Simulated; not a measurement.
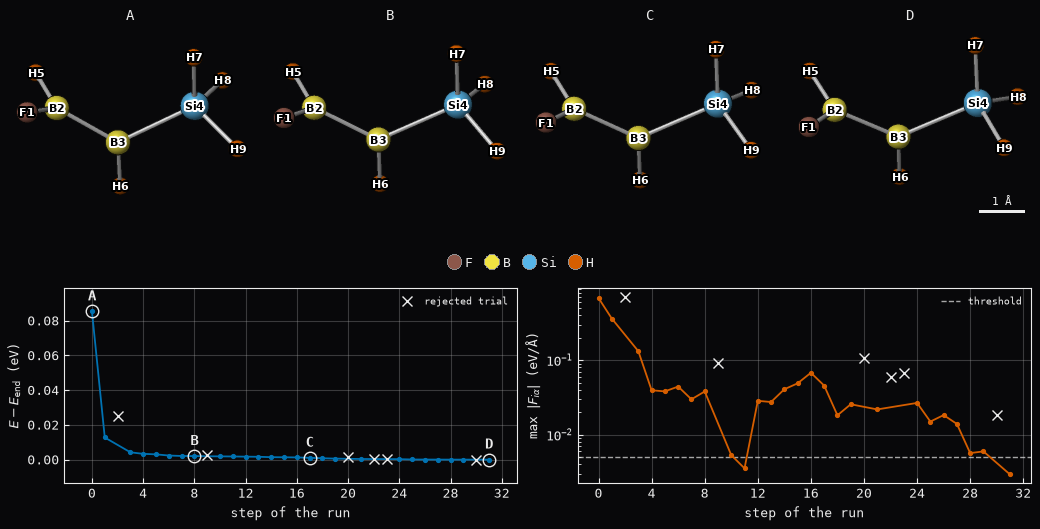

Frames of a relaxation of B2SiH5F, marked on the history of the run. The picture is a ball-and-stick view, seen from a free direction.

Theory: RKS PBE0-D4/def2-TZVP.

Input file:
```yaml
crystal:
  periodic: [false, false, false]
  atoms:
    - {symbol: F, position_ang: [-0.171390, 2.267140, 1.436490]}
    - {symbol: B, position_ang: [-0.455220, 1.663570, 0.287120]}
    - {symbol: B, position_ang: [-0.821050, 0.089390, 0.094370]}
    - {symbol: Si, position_ang: [0.619050, -1.218410, -0.212290]}
    - {symbol: H, position_ang: [-0.346510, 2.386910, -0.652090]}
    - {symbol: H, position_ang: [-1.913380, -0.329150, 0.012700]}
    - {symbol: H, position_ang: [1.985540, -0.783180, 0.117570]}
    - {symbol: H, position_ang: [0.674720, -1.611170, -1.631740]}
    - {symbol: H, position_ang: [0.428240, -2.465100, 0.547870]}
basis:
  gaussian: {orbitals: def2-TZVP}
hamiltonian: {xc: pbe0, dispersion: d4}
relax: {f_tol: 0.005, max_steps: 200}
```

Command:
```bash
dft run in.yaml --threads 2 --pin off --events-out ev --progress --plain --max-ram 4352MiB
```

Q: What happens along the run?

A: The largest move after the best rigid fit is that of H8, 0.50 Å. By element the largest moves are H 0.50 Å, F 0.34 Å, B 0.17 Å, Si 0.10 Å. Some distances before and after: B3–Si4 1.969 → 2.013 Å, B2–B3 1.628 → 1.663 Å, B3–H6 1.173 → 1.199 Å, B2–H5 1.190 → 1.210 Å. Among the angles between lasting bonds that change: B3–Si4–H9 112.8° → 104.8°, H7–Si4–H8 105.0° → 108.6°, B2–B3–Si4 119.8° → 123.2°. Among other motions, groups turn about B3–Si4 by about 30°. After 25 accepted moves (31 points after the start) the energy has fallen by 0.085 eV. Largest force component: 0.68 eV/Å at the start, 0.0029 eV/Å at the end. The line search rejected the trial steps at points 2, 9, 20, 22, 23, 30 of the run, counted from 0. The forces were under the threshold at step 11 (counted from 0), but the run went on from there. From step 0 to 8: F1 moves most (0.15 Å), energy −0.083 eV. From step 8 to 17: H atoms move most (0.20 Å), energy −0.001 eV. From step 17 to 31: H9 moves most (0.21 Å), energy −0.001 eV.

```tsv
step	E − E(0), eV	largest force component, eV/Å	note
0	0.0000	0.6817	
1	-0.0726	0.3614	
2	-0.0604	0.7115	rejected
3	-0.0811	0.1319	
4	-0.0820	0.0395	
5	-0.0823	0.0381	
6	-0.0829	0.0443	
7	-0.0832	0.0299	
8	-0.0833	0.0381	
9	-0.0827	0.0930	rejected
10	-0.0834	0.0053	
11	-0.0835	0.0035	
12	-0.0836	0.0285	
13	-0.0837	0.0275	
14	-0.0839	0.0407	
16	-0.0840	0.0678	
17	-0.0843	0.0456	
18	-0.0845	0.0182	
19	-0.0847	0.0256	
20	-0.0840	0.1076	rejected
21	-0.0849	0.0218	
22	-0.0849	0.0589	rejected
23	-0.0849	0.0675	rejected
24	-0.0850	0.0267	
25	-0.0852	0.0150	
27	-0.0853	0.0140	
28	-0.0853	0.0057	
29	-0.0853	0.0060	
30	-0.0853	0.0181	rejected
31	-0.0853	0.0029
```

Time and hardware: the PBE0-D4/def2-TZVP relaxation behind this (9 atoms in its input) took 95 s on 2 threads of Arm Neoverse V1. The host was shared with other jobs. The program was a development build.
